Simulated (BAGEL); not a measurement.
# triplet [CSO3F3]−: UHF/STO-3G (density fitting with cc-pvqz-jkfit)

Aim: a single-point energy of triplet [CSO3F3]−. 

The calculation is run with BAGEL 1.2.2.

### 1 Starting point

[CSO3F3]−: 8 atoms, total charge -1, spin state triplet. As SMILES of the parent species, `[O-]S(=O)(=O)C(F)(F)F`. The shape is that of a PBE0-D4/def2-TZVPD optimisation. That shape belongs to the parent species and isn't relaxed for this state.

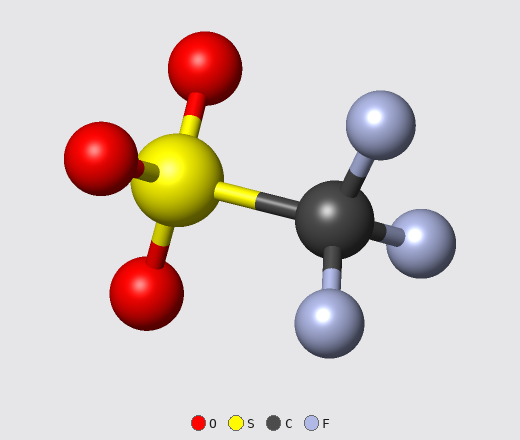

Viewed from a chosen angle; oxygen red, sulfur yellow, carbon dark grey, fluorine light blue.

### 2 A single-point energy at UHF/STO-3G (density fitting with cc-pvqz-jkfit)

File calc.json:

```json
{ "bagel": [

{
  "title": "molecule",
  "basis": "sto-3g",
  "df_basis": "cc-pvqz-jkfit",
  "angstrom": true,
  "geometry": [
    { "atom": "O", "xyz": [   -0.452120,   -1.793850,    0.534600 ] },
    { "atom": "S", "xyz": [    0.514500,   -0.855220,    0.007850 ] },
    { "atom": "O", "xyz": [    1.622110,   -0.542800,    0.884460 ] },
    { "atom": "O", "xyz": [    0.853150,   -1.026290,   -1.388190 ] },
    { "atom": "C", "xyz": [   -0.440870,    0.732840,   -0.006730 ] },
    { "atom": "F", "xyz": [   -0.854330,    1.079580,    1.221330 ] },
    { "atom": "F", "xyz": [    0.292430,    1.753940,   -0.474640 ] },
    { "atom": "F", "xyz": [   -1.534870,    0.651830,   -0.778680 ] }
  ]
},
{ "title": "uhf", "charge": -1, "nopen": 2 },
{ "title": "print", "file": "orbitals.molden", "orbitals": true }

]}
```

Started as:

```console
BAGEL_NUM_THREADS=1 BAGEL calc.json > calc.out
```

Standard output:

```text
* using 1 threads per process

  ===============================================================
  ===============================================================

  *** Geometry ***

  { "atom" : "O", "xyz" : [     -0.854383,     -3.389885,      1.010248 ] },
  { "atom" : "S", "xyz" : [      0.972264,     -1.616132,      0.014834 ] },
  { "atom" : "O", "xyz" : [      3.065344,     -1.025743,      1.671387 ] },
  { "atom" : "O", "xyz" : [      1.612220,     -1.939407,     -2.623299 ] },
  { "atom" : "C", "xyz" : [     -0.833124,      1.384867,     -0.012718 ] },
  { "atom" : "F", "xyz" : [     -1.614450,      2.040111,      2.307979 ] },
  { "atom" : "F", "xyz" : [      0.552613,      3.314466,     -0.896940 ] },
  { "atom" : "F", "xyz" : [     -2.900484,      1.231780,     -1.471492 ] },

  Number of auxiliary basis functions:      890

  Since a DF basis is specified, we compute 2- and 3-index integrals:
    o Being stored without compression. Storage requirement is 0.014 GB

  Number of basis functions:       44
  Number of electrons      :       73

    * METHOD: MOLECULE                             0.66

  *** Open-shell HF ***

  === Nuclear Repulsion ===
   555.3700217781

      * DIIS with orbital gradients will be used.

  === UHF iteration (sto-3g) ===
      0       -944.70298983          0.05396083           0.19
      1       -945.09938178          0.03769860           0.17
      2       -945.31970347          0.01380091           0.17
      3       -945.36577236          0.00406333           0.17
      4       -945.39092108          0.00362692           0.17
      5       -945.42558120          0.00201707           0.17
      6       -945.43014981          0.00247779           0.18
      7       -945.43684919          0.00098526           0.18
      8       -945.43886200          0.00066678           0.17
      9       -945.43993765          0.00052712           0.18
     10       -945.44067869          0.00019958           0.18
     11       -945.44074847          0.00013816           0.18
     12       -945.44076436          0.00004916           0.18
     13       -945.44076989          0.00003024           0.18
     14       -945.44077433          0.00001910           0.18
     15       -945.44077649          0.00001000           0.18
     16       -945.44077698          0.00000427           0.18
     17       -945.44077701          0.00000255           0.17
     18       -945.44077702          0.00000181           0.18
     19       -945.44077703          0.00000157           0.18
     20       -945.44077704          0.00000146           0.18
     21       -945.44077704          0.00000142           0.18
     22       -945.44077705          0.00000132           0.18
     23       -945.44077707          0.00000098           0.18
     24       -945.44077709          0.00000047           0.18
     25       -945.44077710          0.00000020           0.18
     26       -945.44077710          0.00000009           0.18
     27       -945.44077710          0.00000003           0.18
     28       -945.44077710          0.00000001           0.18
     29       -945.44077710          0.00000001           0.18
    * SCF iteration converged.

    * S^2 (UHF) is 2.0082

    * Permanent dipole moment:
           (    0.321275,    -0.817909,     1.020115) a.u.

    * METHOD: UHF                                  5.47

    * METHOD: PRINT                                0.00

  ===============================================================
```

It took 6.6 s on 1 thread of Intel Xeon 6975P-C (Granite Rapids), shared host; peak memory 0.12 GiB.

### 3 Results

At UHF/STO-3G (density fitting with cc-pvqz-jkfit):

| quantity | value |
| --- | --- |
| total energy | -945.44078 Eh |
| ⟨S²⟩ | 2.008 |
